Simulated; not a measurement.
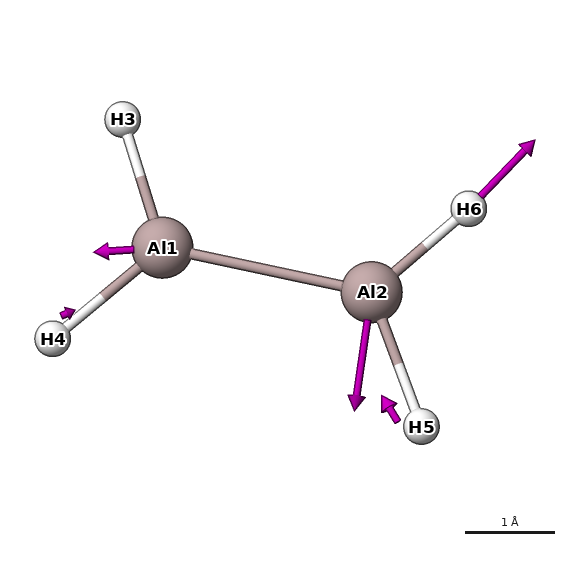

Arrows show the forces on the atoms, 0.4 Å of arrow for 1 eV/Å; forces under a tenth of the largest aren't drawn. Level of theory: r2SCAN0-D4/def2-TZVPP.

Q: On which atom is the force largest, and how large is it?

A: On Al2: 2.67 eV/Å.

Q: Which bond do the forces act along most?

A: Al2–H6, now 1.455 Å: the forces push its atoms apart, so a first step downhill lengthens it.

List the force components in the frame of the picture (x right, y up, z towards the viewer), in eV/Å.

| atom | Fx | Fy | Fz |
| --- | --- | --- | --- |
| Al1 | −1.19 | −0.08 | 0.00 |
| Al2 | −0.38 | −2.62 | 0.34 |
| H3 | 0.04 | 0.10 | −0.08 |
| H4 | 0.43 | 0.18 | −0.04 |
| H5 | −0.48 | 0.78 | −0.18 |
| H6 | 1.58 | 1.64 | −0.04 |

Time and hardware: the r2SCAN0-D4/def2-TZVPP run behind this (6 atoms in its input) took 1.6 s on 4 threads (processor not recorded). The program was a development build.
